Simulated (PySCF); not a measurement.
**C$_{2}$H$_{8}$Al$_{2}$O$_{3}$ (SMILES [CH3][Al]([CH3])[O][Al]([OH])[OH]): density, localisation and related maps**

The calculation's input:

```
{"job": {"kind": "nmr", "xc": "PBE0", "basis": "pcSseg-1"}, "charge": 0, "multiplicity": 1}
O      0.112058     2.347320     2.864646
Al    -0.704378     1.934965     1.436665
O     -2.031595     2.924244     1.066547
O     -0.234396     0.641468     0.455237
Al     0.240591    -0.676695    -0.517823
C      1.982216    -0.570551    -1.395428
C     -0.984792    -2.190969    -0.661592
H      0.892444     1.896481     3.185969
H     -2.598103     2.789459     0.307103
H      2.152050    -1.384289    -2.117960
H      2.794971    -0.617223    -0.649621
H      2.106118     0.387783    -1.927022
H     -0.664080    -2.931451    -1.411247
H     -1.071403    -2.716844     0.305188
H     -2.003163    -1.859205    -0.925360
```

Launched as:

```sh
OMP_NUM_THREADS=1 python cluster_run.py task.json out
```

Geometry: PBE0-D3(BJ)/def2-SVP.

Level of theory: PBE0/pcSseg-1, SCF density, gas phase, non-relativistic in PySCF 2.14.0.

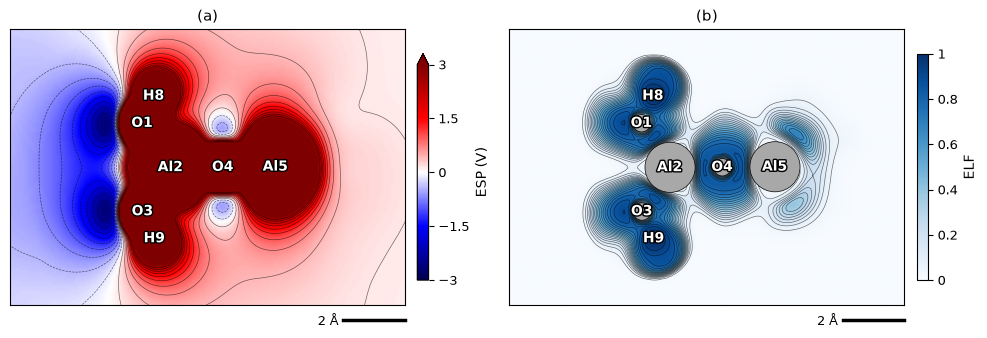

Figure 1. (a) molecular electrostatic potential; (b) electron localisation function on the plane of atoms Al2, O1 and H8. Grey discs cover the atomic cores in the ELF map.

Q: What does the map show?

A: The section cuts through O, Al and H sites. Al–O (1.69 Å): the ELF peaks at about 0.85 in the valence shell of O, 0.6 Å from its nucleus, and is about 0.45 at the midpoint. O–H (0.96 Å): the ELF climbs to about 1 towards the hydrogen, as it does in any bond to H; a covalent bond by its length. The ELF also peaks beside O3 and O1, away from the bonds: lone-pair regions. In this plane, outside the dense part of the molecule, the potential is most negative (−2.6 V) near O3.

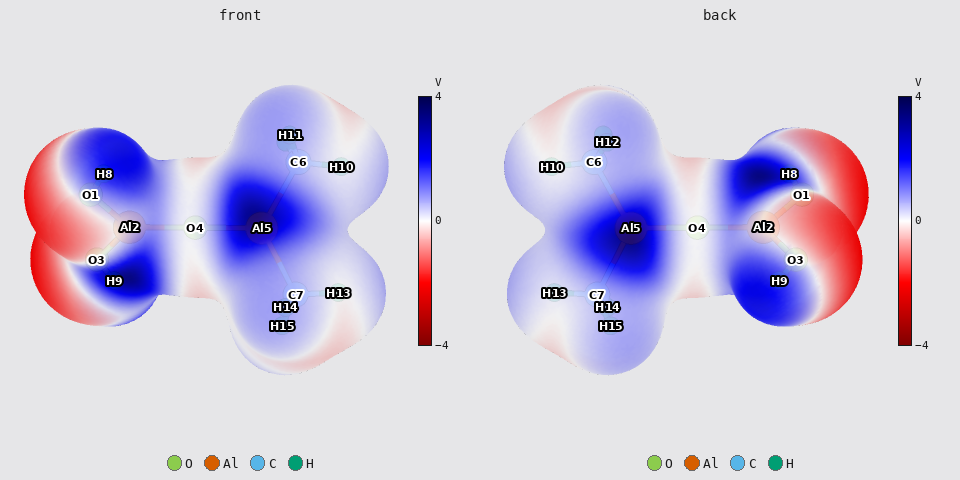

Figure 2. The molecular electrostatic potential painted on the density surface at 0.002 e/bohr³, seen from the front and from behind; the colour scale runs from red (negative) to blue (positive).

Q: Which sites attract a positive test charge, and which a negative one?

A: A positive charge is drawn to the negative regions and a negative charge to the positive ones. The most negative region (about −2.0 V) lies over O1 and O3, the most positive (about +3.3 V) over Al2 and Al5.

The PBE0/pcSseg-1 NMR shielding run behind this (15 atoms in its input) took 44 s on one thread of Arm Neoverse N1, with a peak memory of 0.86 GiB. The host was shared with other jobs.
